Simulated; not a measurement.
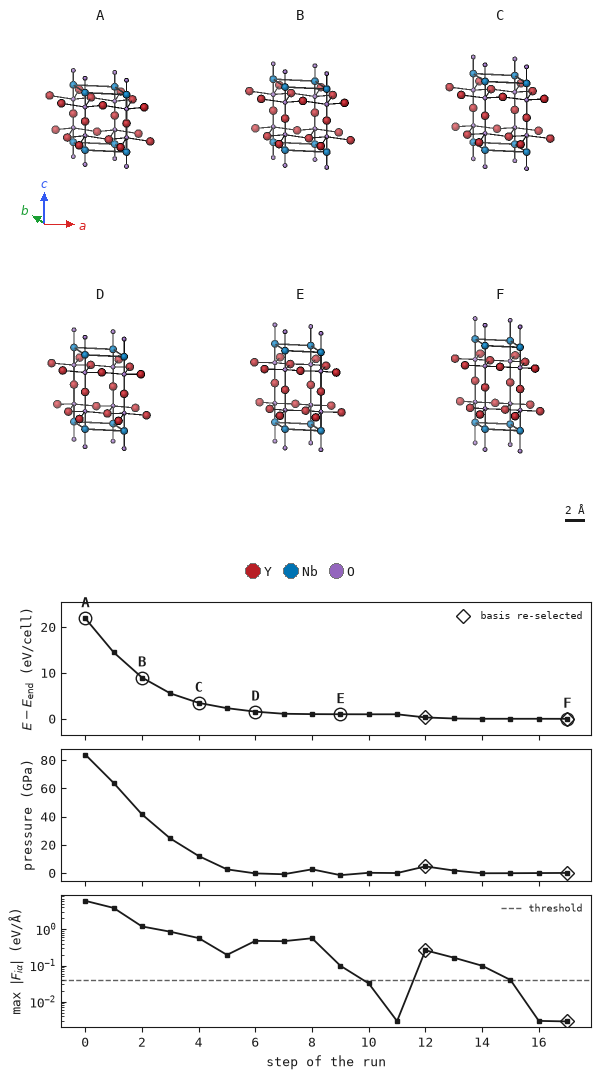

Frames of a relaxation of crystalline Y₃NbO₂ (a generated structure, set up in P-3m1) (coarse preliminary run), marked on the history of the run. Style: ball-and-stick. Shown: the cell of the calculation, slightly off an axis.

Method: DFT PBE, scalar-relativistic, plane waves, PAW. Set-up: plane-wave cutoff 420 eV; k-point mesh 6 × 6 × 4; occupations gaussian; smearing width 0.1 eV; no spin polarisation; cell and atoms relaxed; force threshold 0.04 eV/Å; at most 70 steps.

Q: What happens along the run?

A: The largest moves relative to the cell, 0.54 Å, are those of Y atoms. Largest moves by element: Y 0.54 Å, O 0.05 Å. Nb stays in place. The volume changes by +3.9 %, with a = b 4.631 → 3.916 Å (−15.4 %), c 6.339 → 9.213 Å (+45.3 %). Some distances before and after: Nb–Y 3.169 → 4.607 Å, Y–Y 3.374 → 4.659 Å, O–Y 1.582 → 2.352 Å, Nb–O 1.588 → 2.255 Å. Among the angles between lasting bonds that change: Y–O–Y 101.8° → 95.5°, Y–O–Nb 78.2° → 84.5°, O–Y–O 115.9° → 119.1°. The space group stays P-3m1 (No. 164). After 15 accepted moves (17 points after the start) the energy has fallen by 21.920 eV per cell of the calculation. The largest force component goes from 6.1 to 0.0029 eV/Å. The pressure goes from 84.02 to 0.12 GPa. The SCF was repeated twice at an unchanged geometry on a basis and grid sized afresh for the cell, which shifted the energy by 0.686 eV per cell of the calculation at most. Energy changes below include the shifts from bases selected anew. From step 0 to 2: O atoms move most (0.05 Å), volume +11.0 %, energy −12.911 eV per cell of the calculation. From step 2 to 4: Y atoms move most (0.08 Å), volume +8.1 %, energy −5.530 eV per cell of the calculation. From step 4 to 6: Y atoms move most (0.13 Å), volume −4.2 %, energy −1.914 eV per cell of the calculation. From step 6 to 9: Y atoms move most (0.23 Å), volume −10.9 %, energy −0.564 eV per cell of the calculation. From step 9 to 17: O atoms move most (0.03 Å), volume +1.5 %, energy −1.001 eV per cell of the calculation.

```csv
step,"E − E(0), meV/atom","largest force component, eV/Å","pressure, GPa","volume, Å³/atom",note
0,0.00,6.0582,84.02,19.622,
1,-1234.71,3.8678,63.93,20.740,
2,-2151.90,1.1930,41.63,21.781,
3,-2727.91,0.8535,24.55,22.778,
4,-3073.55,0.5703,12.12,23.551,
5,-3265.88,0.1962,2.66,24.041,
6,-3392.57,0.4770,-0.20,22.568,
7,-3469.59,0.4681,-0.80,20.885,
8,-3482.68,0.5636,2.68,19.543,
9,-3486.57,0.0986,-1.45,20.099,
10,-3488.40,0.0321,0.21,19.975,
11,-3488.53,0.0029,0.05,19.960,
12,-3602.86,0.2631,4.76,19.960,"same geometry, new basis"
13,-3641.28,0.1646,1.85,20.193,
14,-3651.10,0.0986,-0.10,20.426,
15,-3651.50,0.0400,-0.06,20.408,
16,-3651.56,0.0030,0.04,20.392,
17,-3653.41,0.0029,0.12,20.392,"same geometry, new basis"
```

Cost: the PBE cell relaxation behind this (6 atoms in its input) needed 67 s on one thread of Intel Xeon 6975P-C (Granite Rapids), with a peak memory of 0.51 GiB. Command: `dft run input.yaml --threads 1 --pin off --max-ram 2560MiB --backend cpu --events-out ev --progress --plain --runs-dir out`. The host was shared with other jobs. The program was a development build.
